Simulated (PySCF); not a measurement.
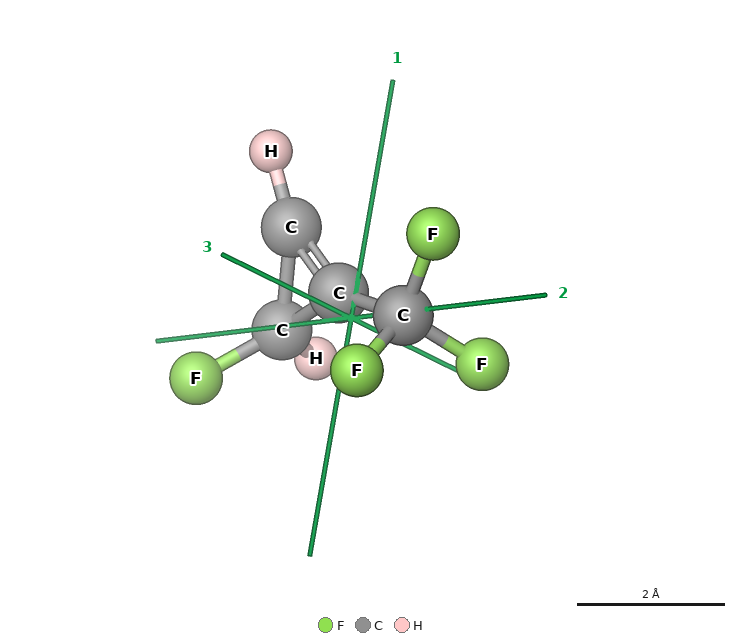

The three principal axes of inertia are drawn and numbered. Depth is shown by fading: the farther an atom, the more it takes the colour of the background. The computed structure is the end point of a PBE0-D3(BJ)/def2-SVP optimisation. No frequency run is at hand to confirm it as a minimum. Masses are those of the most abundant isotopes; constants are for the rigid equilibrium geometry.

### Which line is the a axis (least moment of inertia), which b and which c?

a is line 2, b is line 1, c is line 3; the moments are 134, 375, 406 u Å².

### What kind of rotor is it, and what are its rotational constants in cm⁻¹?

An asymmetric top (C1): A = 0.126, B = 0.0450, C = 0.0415 cm⁻¹. Ray's parameter κ is −0.92, close to the prolate limit.

A run of the PBE0-D3(BJ)/def2-SVP geometry optimisation behind this (10 atoms in its input) took 69 s of wall time on one thread of Arm Neoverse V1, with a peak memory of 0.5 GiB. The host was shared with other jobs.
